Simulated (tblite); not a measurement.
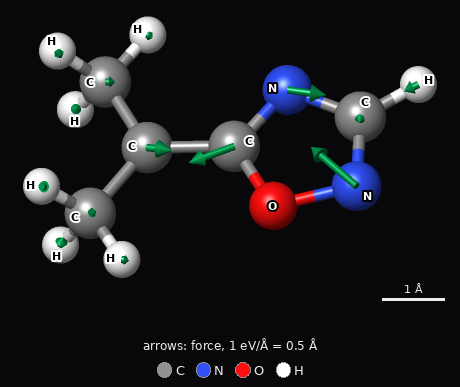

Starting geometry of C$_{5}$H$_{7}$N$_{2}$O (multiplicity 2) with the computed forces as green arrows. Style: ball-and-stick. Shown at a tilt.

Method: GFN2-xTB geometry optimisation, gas phase in tblite. 

What follows when this structure is relaxed?

Answer. It isn't relaxed: the largest force vector, on an N atom, is 2.23 eV/Å. The final displacements follow the starting forces only in part (cosine between the two patterns 0.36). The largest move after the best rigid fit is that of an H atom, 0.13 Å. By element the largest moves are H 0.13 Å, N 0.13 Å, O 0.09 Å, C 0.08 Å. Near-neighbour distances that change, for instance: C–C 1.434 → 1.383 Å, N–O 1.388 → 1.359 Å, C–N 1.360 → 1.335 Å, C–N 1.319 → 1.337 Å. Bond angles that change, for instance: C–C–C 114.3° → 119.6°, C–C–C 122.6° → 119.6°, C–N–O 102.5° → 105.1°. After 23 geometry steps the energy has fallen by 4.55 kcal/mol.

Run time: the GFN2-xTB geometry optimisation behind this (15 atoms in its input) took 0.11 s on one thread of Arm Neoverse V2, with a peak memory of 0.18 GiB. The host was shared, so the time is rough.
